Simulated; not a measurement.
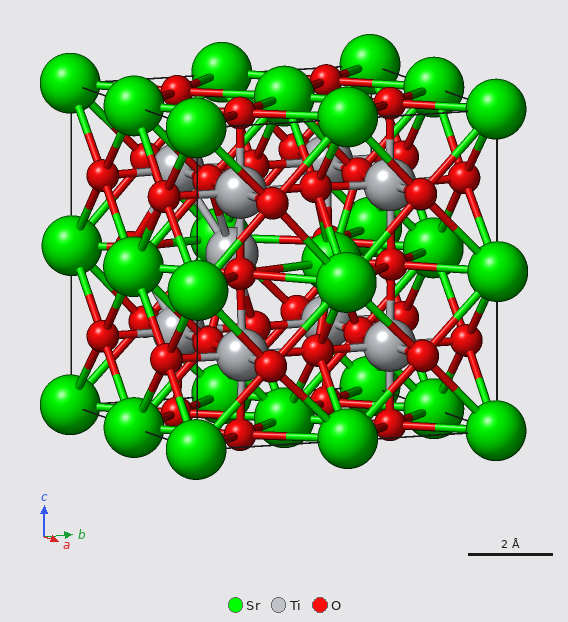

Figure 1. The input geometry (ball-and-stick view of the cell of the calculation, seen slightly off an axis).

## Run report: Sr8Ti9O24, geometry relaxation (part 1 of 2)

System: Sr8Ti9O24 (defect cell, 41 atoms in the cell).
Method: DFT, PBEsol, PAW, plane waves.

**The program's output**
```
Pseudopotentials: kind: paw
Functional definition: PBEsol
  exchange = pbesol_x
  correlation = pbesol_c
Crystal: 41 atoms, lattice volume = 471.423 Å³
Basis set: ecut = 420 eV, 9171 PW (Γ), exchange–correlation on 108×108×108 points (8 copies of the dense FFT grid, shifted against one another)
Bands: 207, of which v1, the nominal top of the filled ones, is band 166 counted from 1 (165 counted from 0)
Symmetry: 1 space group operations
k-points: 1
Non-local potential: Sr, projectors of the file, l = 0: 3, l = 1: 2, l = 2: 2
Non-local potential: Ti, projectors of the file, l = 0: 3, l = 1: 2, l = 2: 3, l = 3: 1
Non-local potential: O, projectors of the file, l = 0: 2, l = 1: 2, l = 2: 1
PAW form: soft (Blöchl's): semilocal exchange-correlation on the pseudo side does not see the compensation charge
PAW frozen core: Sr, regenerated for the run's functional, and the local potential with it (the file was generated under x = pbe(κ = 0.804, μ = 0.2195149727645171), c = pbe(β = 0.06672455060314922))
PAW frozen core: Ti, regenerated for the run's functional, and the local potential with it (the file was generated under x = pbe(κ = 0.804, μ = 0.2195149727645171), c = pbe(β = 0.06672455060314922))
PAW frozen core: O, regenerated for the run's functional, and the local potential with it (the file was generated under x = pbe(κ = 0.804, μ = 0.2195149727645171), c = pbe(β = 0.06672455060314922))
PAW one-centre angular grid: Sr, 110 points (default); XC on 64 Gauss nodes
PAW one-centre angular grid: Ti, 590 points (default); XC on 64 Gauss nodes
PAW one-centre angular grid: O, 110 points (default); XC on 64 Gauss nodes
Initial density: superposition of atomic densities (neutral atoms: chi_scale 0, normalization atom), corrected by the library's trained network
Initial wavefunctions: pseudopotential atomic-orbital guess
Functional: x = pbesol(κ = 0.804, μ = 0.12345679012345678), c = pbesol(β = 0.046)
SCF iter   1: F=—  HF=-63708.187609 eV  |F-HF|=—  |Δ(HF+E_count)|=         —  Δρ=2.29e-2  dr2=2.61e0  ethr=1.77e-3  ⟨swp⟩=6.0  Hψ=964  notcnv=0  defer=9
preconditioner: auto → Resta (q_TF=auto, 2.573 Å⁻¹)  ε∞=6.0  [insulator: Δε(μ)=0.032 eV  Ē_g=11.921 eV  σ=0.010 eV  W_gap=0.66  n_scr=146 (ndim 8)  ℏωp=26.7 eV  f_vac=0.001  D(μ)=56.08/eV (n_scr^D=798)  ε∞_Penn≈6.0]
SCF iter   2: F=—  HF=-63707.786758 eV  |F-HF|=—  |Δ(HF+E_count)|=   4.01e-1  Δρ=1.23e-2  dr2=5.57e-1  ethr=7.87e-4  ⟨swp⟩=3.0  Hψ=348  notcnv=0  defer=33
SCF iter   3: F=—  HF=-63707.751904 eV  |F-HF|=—  |Δ(HF+E_count)|=   3.49e-2  Δρ=1.32e-2  dr2=5.49e-1  ethr=1.68e-4  ⟨swp⟩=2.0  Hψ=340  notcnv=0  defer=33
SCF iter   4: F=—  HF=-63707.698387 eV  |F-HF|=—  |Δ(HF+E_count)|=   5.35e-2  Δρ=2.98e-3  dr2=4.48e-2  ethr=1.65e-4  ⟨swp⟩=2.0  Hψ=340  notcnv=0  defer=33
SCF iter   5: F=—  HF=-63707.702278 eV  |F-HF|=—  |Δ(HF+E_count)|=   3.89e-3  Δρ=8.26e-3  dr2=1.58e-1  ethr=1.35e-5  ⟨swp⟩=3.0  Hψ=341  notcnv=0  defer=33
SCF iter   6: F=—  HF=-63707.691843 eV  |F-HF|=—  |Δ(HF+E_count)|=   1.04e-2  Δρ=7.37e-4  dr2=1.67e-3  ethr=1.35e-5  ⟨swp⟩=2.0  Hψ=340  notcnv=0  defer=33
SCF iter   7: F=—  HF=-63707.691124 eV  |F-HF|=—  |Δ(HF+E_count)|=   7.18e-4  Δρ=3.10e-4  dr2=3.31e-4  ethr=5.04e-7  ⟨swp⟩=1.0  Hψ=207  notcnv=0  defer=33
SCF iter   8: F=—  HF=-63707.691117 eV  |F-HF|=—  |Δ(HF+E_count)|=   7.11e-6  Δρ=1.11e-4  dr2=4.12e-5  ethr=9.96e-8  ⟨swp⟩=2.0  Hψ=333  notcnv=0  defer=33
SCF iter   9: F=-63707.691113 eV  HF=-63707.691115 eV  |F-HF|=2.08e-6  |Δ(HF+E_count)|=   1.84e-6  Δρ=3.10e-5  dr2=4.57e-6  ethr=6.78e-9  ⟨swp⟩=13.0  Hψ=1182  notcnv=0
SCF 1 converged in 9 iterations: F = -63707.691113 eV  dr2 = 4.57e-6
  greatest PAW one-centre occupation: 0.999 electrons in one spin orbital (limit 2), on the Ti atom at site 10 (counted from 0), in its partial waves of l = 0
relax step   1: F+E_penalty+E_count = -63707.69111327 eV  Δ(F+E_penalty+E_count) = +0.000e0 eV  max|allowed force component| = 2.201e1 eV/Å  Δτ_max = 0.0000 Å  (9 SCF iters, dr2 threshold 2.25e-5 eV, accepted)
Initial density: handed on by an earlier stage of this run
Initial wavefunctions: those handed on with the density
iter 1 solved again at ethr=9.07e-4 eV; its pass at ethr=3.10e-3 eV (dr2=3.01e0 eV) is discarded
SCF iter   1: F=—  HF=-63719.286643 eV  |F-HF|=—  |Δ(HF+E_count)|=         —  Δρ=2.43e-2  dr2=3.03e0  ethr=9.07e-4  ⟨swp⟩=1.0  Hψ=909  notcnv=0  defer=21
preconditioner: auto → Resta (q_TF=auto, 2.573 Å⁻¹)  ε∞=5.9  [insulator: Δε(μ)=0.080 eV  Ē_g=12.023 eV  σ=0.010 eV  W_gap=0.96  n_scr=146 (ndim 8)  ℏωp=26.7 eV  f_vac=0.000  D(μ)=7.10/eV (n_scr^D=32)  ε∞_Penn≈5.9]
SCF iter   2: F=—  HF=-63719.033216 eV  |F-HF|=—  |Δ(HF+E_count)|=   2.53e-1  Δρ=1.83e-2  dr2=8.34e-1  ethr=9.07e-4  ⟨swp⟩=2.0  Hψ=338  notcnv=0  defer=21
SCF iter   3: F=—  HF=-63718.971823 eV  |F-HF|=—  |Δ(HF+E_count)|=   6.14e-2  Δρ=1.21e-2  dr2=6.43e-1  ethr=2.51e-4  ⟨swp⟩=2.0  Hψ=370  notcnv=0  defer=34
SCF iter   4: F=—  HF=-63718.921027 eV  |F-HF|=—  |Δ(HF+E_count)|=   5.08e-2  Δρ=2.28e-3  dr2=2.87e-2  ethr=1.94e-4  ⟨swp⟩=2.0  Hψ=256  notcnv=0  defer=34
SCF iter   5: F=—  HF=-63718.918626 eV  |F-HF|=—  |Δ(HF+E_count)|=   2.40e-3  Δρ=1.66e-3  dr2=9.69e-3  ethr=8.63e-6  ⟨swp⟩=2.0  Hψ=288  notcnv=0  defer=34
SCF iter   6: F=—  HF=-63718.918802 eV  |F-HF|=—  |Δ(HF+E_count)|=   1.76e-4  Δρ=2.50e-3  dr2=1.41e-2  ethr=2.92e-6  ⟨swp⟩=2.0  Hψ=338  notcnv=0  defer=34
SCF iter   7: F=—  HF=-63718.917791 eV  |F-HF|=—  |Δ(HF+E_count)|=   1.01e-3  Δρ=3.20e-4  dr2=2.84e-4  ethr=2.92e-6  ⟨swp⟩=2.0  Hψ=332  notcnv=0  defer=34
SCF iter   8: F=—  HF=-63718.917767 eV  |F-HF|=—  |Δ(HF+E_count)|=   2.40e-5  Δρ=2.35e-4  dr2=2.09e-4  ethr=8.54e-8  ⟨swp⟩=2.0  Hψ=333  notcnv=0  defer=34
relax step   2: F+E_penalty+E_count = -63718.91775483 eV  Δ(F+E_penalty+E_count) = -1.123e1 eV  max|allowed force component| = 1.194e1 eV/Å  Δτ_max = 0.1945 Å  (9 SCF iters, dr2 threshold 1.00e-4 eV, accepted)
preconditioner: auto → Resta (q_TF=auto, 2.573 Å⁻¹)  ε∞=5.9  [insulator: Δε(μ)=0.105 eV  Ē_g=12.085 eV  σ=0.010 eV  W_gap=0.99  n_scr=146 (ndim 8)  ℏωp=26.7 eV  f_vac=0.000  D(μ)=2.17/eV (n_scr^D=6)  ε∞_Penn≈5.9]
preconditioner: auto → Kerker (q_TF=auto, 2.573 Å⁻¹)  [metal: Δε(μ)=0.016 eV  Ē_g=12.095 eV  σ=0.010 eV  W_gap=0.38  n_scr=146 (ndim 8)  ℏωp=26.7 eV  f_vac=0.000  D(μ)=85.27/eV (n_scr^D=1502)]
relax step   3: F+E_penalty+E_count = -63723.75076844 eV  Δ(F+E_penalty+E_count) = -4.833e0 eV  max|allowed force component| = 6.164e0 eV/Å  Δτ_max = 0.1947 Å  (9 SCF iters, dr2 threshold 1.00e-4 eV, accepted)
preconditioner: auto → Resta (q_TF=auto, 2.573 Å⁻¹)  ε∞=5.8  [insulator: Δε(μ)=0.099 eV  Ē_g=12.231 eV  σ=0.010 eV  W_gap=0.99  n_scr=146 (ndim 8)  ℏωp=26.7 eV  f_vac=0.000  D(μ)=2.85/eV (n_scr^D=6)  ε∞_Penn≈5.8]
relax step   4: F+E_penalty+E_count = -63726.79505225 eV  Δ(F+E_penalty+E_count) = -3.044e0 eV  max|allowed force component| = 2.030e0 eV/Å  Δτ_max = 0.2000 Å  (6 SCF iters, dr2 threshold 1.00e-4 eV, accepted)
preconditioner: auto → Resta (q_TF=auto, 2.573 Å⁻¹)  ε∞=5.7  [insulator: Δε(μ)=0.102 eV  Ē_g=12.293 eV  σ=0.010 eV  W_gap=0.99  n_scr=146 (ndim 8)  ℏωp=26.7 eV  f_vac=0.000  D(μ)=2.35/eV (n_scr^D=6)  ε∞_Penn≈5.7]
relax step   5: F+E_penalty+E_count = -63727.67535343 eV  Δ(F+E_penalty+E_count) = -8.803e-1 eV  max|allowed force component| = 1.350e0 eV/Å  Δτ_max = 0.2000 Å  (8 SCF iters, dr2 threshold 1.00e-4 eV, accepted)
preconditioner: auto → Resta (q_TF=auto, 2.573 Å⁻¹)  ε∞=5.7  [insulator: Δε(μ)=0.107 eV  Ē_g=12.292 eV  σ=0.010 eV  W_gap=0.99  n_scr=146 (ndim 8)  ℏωp=26.7 eV  f_vac=0.000  D(μ)=1.88/eV (n_scr^D=6)  ε∞_Penn≈5.7]
relax step   6: F+E_penalty+E_count = -63727.84435660 eV  Δ(F+E_penalty+E_count) = -1.690e-1 eV  max|allowed force component| = 5.672e-1 eV/Å  Δτ_max = 0.2000 Å  (9 SCF iters, dr2 threshold 1.00e-4 eV, accepted)
preconditioner: auto → Resta (q_TF=auto, 2.573 Å⁻¹)  ε∞=5.7  [insulator: Δε(μ)=0.048 eV  Ē_g=12.284 eV  σ=0.010 eV  W_gap=0.83  n_scr=146 (ndim 8)  ℏωp=26.7 eV  f_vac=0.000  D(μ)=30.97/eV (n_scr^D=340)  ε∞_Penn≈5.7]
relax step   7: F+E_penalty+E_count = -63727.90692315 eV  Δ(F+E_penalty+E_count) = -6.257e-2 eV  max|allowed force component| = 1.432e-1 eV/Å  Δτ_max = 0.0594 Å  (6 SCF iters, dr2 threshold 5.68e-5 eV, accepted)
preconditioner: auto → Resta (q_TF=auto, 2.573 Å⁻¹)  ε∞=5.7  [insulator: Δε(μ)=0.080 eV  Ē_g=12.279 eV  σ=0.010 eV  W_gap=0.96  n_scr=146 (ndim 8)  ℏωp=26.7 eV  f_vac=0.000  D(μ)=6.95/eV (n_scr^D=32)  ε∞_Penn≈5.7]
relax step   8: F+E_penalty+E_count = -63727.90313060 eV  Δ(F+E_penalty+E_count) = +3.793e-3 eV  max|allowed force component| = 1.301e-1 eV/Å  Δτ_max = 0.0577 Å  (8 SCF iters, dr2 threshold 1.31e-6 eV, rejected (line search))
preconditioner: auto → Resta (q_TF=auto, 2.573 Å⁻¹)  ε∞=5.7  [insulator: Δε(μ)=0.083 eV  Ē_g=12.284 eV  σ=0.010 eV  W_gap=0.97  n_scr=146 (ndim 8)  ℏωp=26.7 eV  f_vac=0.000  D(μ)=6.03/eV (n_scr^D=26)  ε∞_Penn≈5.7]
relax step   9: F+E_penalty+E_count = -63727.89783607 eV  Δ(F+E_penalty+E_count) = +9.087e-3 eV  max|allowed force component| = 3.229e-1 eV/Å  Δτ_max = 0.0288 Å  (8 SCF iters, rejected (line search))
preconditioner: auto → Resta (q_TF=auto, 2.573 Å⁻¹)  ε∞=5.7  [insulator: Δε(μ)=0.067 eV  Ē_g=12.283 eV  σ=0.010 eV  W_gap=0.93  n_scr=146 (ndim 8)  ℏωp=26.7 eV  f_vac=0.000  D(μ)=13.16/eV (n_scr^D=80)  ε∞_Penn≈5.7]
relax step  10: F+E_penalty+E_count = -63727.91284020 eV  Δ(F+E_penalty+E_count) = -5.917e-3 eV  max|allowed force component| = 3.409e-2 eV/Å  Δτ_max = 0.0143 Å  (8 SCF iters, accepted)
preconditioner: auto → Resta (q_TF=auto, 2.573 Å⁻¹)  ε∞=5.7  [insulator: Δε(μ)=0.078 eV  Ē_g=12.280 eV  σ=0.010 eV  W_gap=0.96  n_scr=146 (ndim 8)  ℏωp=26.7 eV  f_vac=0.000  D(μ)=7.77/eV (n_scr^D=32)  ε∞_Penn≈5.7]
relax step  11: F+E_penalty+E_count = -63727.90720162 eV  Δ(F+E_penalty+E_count) = +5.639e-3 eV  max|allowed force component| = 1.083e-1 eV/Å  Δτ_max = 0.0328 Å  (9 SCF iters, rejected (line search))
preconditioner: auto → Resta (q_TF=auto, 2.573 Å⁻¹)  ε∞=5.7  [insulator: Δε(μ)=0.075 eV  Ē_g=12.281 eV  σ=0.010 eV  W_gap=0.95  n_scr=146 (ndim 8)  ℏωp=26.7 eV  f_vac=0.000  D(μ)=8.83/eV (n_scr^D=56)  ε∞_Penn≈5.7]
relax step  12: F+E_penalty+E_count = -63727.91378306 eV  Δ(F+E_penalty+E_count) = -9.429e-4 eV  max|allowed force component| = 3.400e-2 eV/Å  Δτ_max = 0.0111 Å  (7 SCF iters, accepted)
preconditioner: auto → Resta (q_TF=auto, 2.573 Å⁻¹)  ε∞=5.7  [insulator: Δε(μ)=0.077 eV  Ē_g=12.281 eV  σ=0.010 eV  W_gap=0.96  n_scr=146 (ndim 8)  ℏωp=26.7 eV  f_vac=0.000  D(μ)=7.97/eV (n_scr^D=32)  ε∞_Penn≈5.7]
relax step  13: F+E_penalty+E_count = -63727.91210991 eV  Δ(F+E_penalty+E_count) = +1.673e-3 eV  max|allowed force component| = 9.118e-2 eV/Å  Δτ_max = 0.0247 Å  (8 SCF iters, rejected (line search))
preconditioner: auto → Resta (q_TF=auto, 2.573 Å⁻¹)  ε∞=5.7  [insulator: Δε(μ)=0.077 eV  Ē_g=12.281 eV  σ=0.010 eV  W_gap=0.96  n_scr=146 (ndim 8)  ℏωp=26.7 eV  f_vac=0.000  D(μ)=8.16/eV (n_scr^D=32)  ε∞_Penn≈5.7]
relax step  14: F+E_penalty+E_count = -63727.91424302 eV  Δ(F+E_penalty+E_count) = -4.600e-4 eV  max|allowed force component| = 3.218e-2 eV/Å  Δτ_max = 0.0103 Å  (8 SCF iters, accepted)
SCF iter   1: F=—  HF=-63727.913371 eV  |F-HF|=—  |Δ(HF+E_count)|=         —  Δρ=9.00e-4  dr2=3.45e-3  ethr=3.57e-5  ⟨swp⟩=3.0  Hψ=334  notcnv=0  defer=34
preconditioner: auto → Resta (q_TF=auto, 2.573 Å⁻¹)  ε∞=5.7  [insulator: Δε(μ)=0.075 eV  Ē_g=12.280 eV  σ=0.010 eV  W_gap=0.96  n_scr=146 (ndim 8)  ℏωp=26.7 eV  f_vac=0.000  D(μ)=8.77/eV (n_scr^D=56)  ε∞_Penn≈5.7]
SCF iter   2: F=—  HF=-63727.913068 eV  |F-HF|=—  |Δ(HF+E_count)|=   3.03e-4  Δρ=4.52e-4  dr2=9.75e-4  ethr=1.04e-6  ⟨swp⟩=2.0  Hψ=364  notcnv=0  defer=34
SCF iter   3: F=—  HF=-63727.912885 eV  |F-HF|=—  |Δ(HF+E_count)|=   1.83e-4  Δρ=1.28e-4  dr2=1.20e-4  ethr=2.94e-7  ⟨swp⟩=2.0  Hψ=296  notcnv=0  defer=34
SCF iter   4: F=—  HF=-63727.914661 eV  |F-HF|=—  |Δ(HF+E_count)|=   1.78e-3  Δρ=5.88e-5  dr2=1.68e-5  ethr=3.60e-8  ⟨swp⟩=2.0  Hψ=241  notcnv=0  defer=34
SCF iter   5: F=—  HF=-63727.914661 eV  |F-HF|=—  |Δ(HF+E_count)|=   3.08e-7  Δρ=1.88e-5  dr2=2.19e-6  ethr=5.05e-9  ⟨swp⟩=2.0  Hψ=175  notcnv=0  defer=34
SCF iter   6: F=-63727.914661 eV  HF=-63727.914661 eV  |F-HF|=1.54e-7  |Δ(HF+E_count)|=   1.38e-7  Δρ=6.30e-6  dr2=2.54e-7  ethr=2.79e-10  ⟨swp⟩=12.0  Hψ=932  notcnv=0
SCF 15 converged in 6 iterations: F = -63727.914661 eV  dr2 = 2.54e-7
  greatest PAW one-centre occupation: 0.999 electrons in one spin orbital (limit 2), on the Ti atom at site 13 (counted from 0), in its partial waves of l = 0
relax step  15: F+E_penalty+E_count = -63727.91466086 eV  Δ(F+E_penalty+E_count) = -4.178e-4 eV  max|allowed force component| = 1.064e-2 eV/Å  Δτ_max = 0.0132 Å  (6 SCF iters, dr2 threshold 9.28e-7 eV, accepted)
iter 1 solved again at ethr=9.90e-11 eV; its pass at ethr=3.10e-3 eV (dr2=3.29e-7 eV) is discarded
SCF iter   1: F=—  HF=-63727.913890 eV  |F-HF|=—  |Δ(HF+E_count)|=         —  Δρ=1.14e-5  dr2=3.43e-7  ethr=9.90e-11  ⟨swp⟩=3.0  Hψ=584  notcnv=0
preconditioner: auto → Resta (q_TF=auto, 2.573 Å⁻¹)  ε∞=5.7  [insulator: Δε(μ)=0.076 eV  Ē_g=12.280 eV  σ=0.010 eV  W_gap=0.96  n_scr=146 (ndim 8)  ℏωp=26.7 eV  f_vac=0.000  D(μ)=8.64/eV (n_scr^D=56)  ε∞_Penn≈5.7]
SCF iter   2: F=—  HF=-63727.914661 eV  |F-HF|=—  |Δ(HF+E_count)|=   7.71e-4  Δρ=5.60e-6  dr2=1.28e-7  ethr=9.90e-11  ⟨swp⟩=3.0  Hψ=356  notcnv=0
iter 3 did not close the SCF: its close was put off for the readings that it lacked (scf_convergence_deferred on its scf_iter line)
SCF iter   3: F=-63727.914661 eV  HF=-63727.914661 eV  |F-HF|=6.67e-9  |Δ(HF+E_count)|=   3.91e-9  Δρ=3.30e-6  dr2=4.02e-8  ethr=3.87e-11  ⟨swp⟩=1.0  Hψ=173  notcnv=0
iter 4 did not close the SCF: its close was put off for the readings that it lacked (scf_convergence_deferred on its scf_iter line)
SCF iter   4: F=-63727.914661 eV  HF=-63727.914661 eV  |F-HF|=2.10e-8  |Δ(HF+E_count)|=   6.81e-9  Δρ=1.63e-6  dr2=2.45e-8  ethr=1.21e-11  ⟨swp⟩=2.0  Hψ=270  notcnv=0
iter 5 did not close the SCF: its close was put off for the readings that it lacked (scf_convergence_deferred on its scf_iter line)
SCF iter   5: F=-63727.914661 eV  HF=-63727.914661 eV  |F-HF|=2.33e-10  |Δ(HF+E_count)|=  6.91e-10  Δρ=8.86e-7  dr2=1.27e-9  ethr=7.37e-12  ⟨swp⟩=2.0  Hψ=174  notcnv=0
SCF iter   6: F=-63727.914661 eV  HF=-63727.914661 eV  |F-HF|=8.00e-11  |Δ(HF+E_count)|=  1.67e-10  Δρ=5.02e-7  dr2=3.96e-10  ethr=1.00e-12  ⟨swp⟩=1.0  Hψ=384  notcnv=0
SCF 16 converged in 6 iterations: F = -63727.914661 eV  dr2 = 3.96e-10
relax step  16: F+E_penalty+E_count = -63727.91466103 eV  Δ(F+E_penalty+E_count) = -1.635e-7 eV  max|allowed force component| = 1.079e-2 eV/Å  Δτ_max = 0.0000 Å  (6 SCF iters, accepted)
```

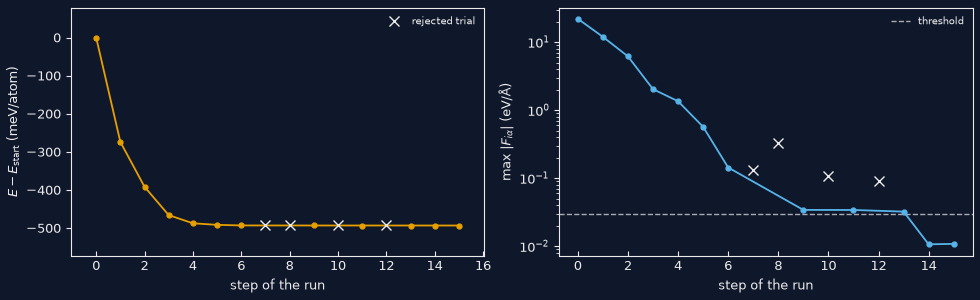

Figure 2. Progress of the relaxation, step by step (the first geometry is step 0 here and step 1 in the log).

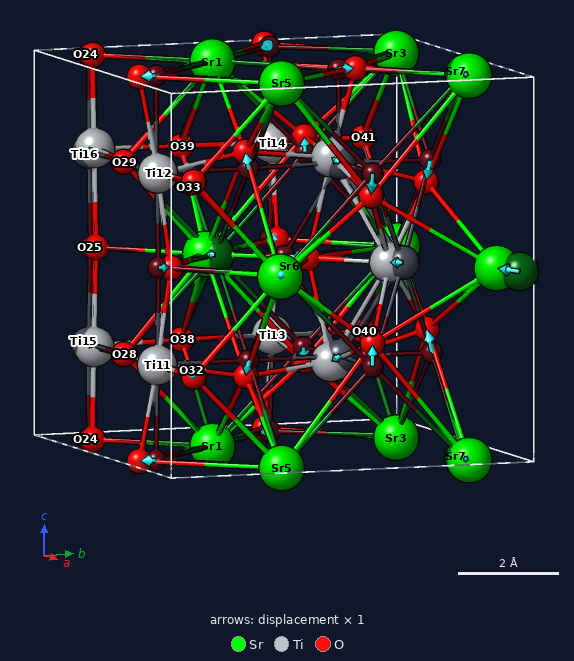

Figure 3. Start (faint) and end (solid) with the displacements as teal arrows, at true length (ball-and-stick view of the cell of the calculation (origin shifted), seen slightly off an axis). The energy falls by 493 meV per atom in 15 geometry steps. Largest force component: 22 eV/Å at the start, 0.011 eV/Å at the end. The line search rejected the trial steps at points 7, 8, 10, 12 (counted from 0) and went back. O19 moves most: 0.53 Å. Largest moves by element: O 0.53 Å, Sr 0.51 Å, Ti 0.30 Å. The cell doesn't change. Among the contacts that change: Ti17–O19 2.621 → 1.796 Å, Sr2–O19 1.521 → 2.264 Å, Sr8–O25 1.553 → 2.187 Å, Sr8–O31 3.575 → 2.959 Å. Among the angles that change: Ti9–O19–Ti10 115.8° → 152.5°, Ti9–O18–Ti10 178.0° → 147.3°, Ti9–O36–Ti11 178.6° → 149.7°. (Atoms are counted from 1 in the order of the input.)

The PBEsol relaxation behind this (41 atoms in its input) took 26 s of wall time on 8 threads of AMD EPYC 9R45. Launch command: `dft run in.yaml --threads 8 --pin off --max-ram 13300MiB --runs-dir r --events-out ev --progress --plain`. The host was shared, and the program was a development build.
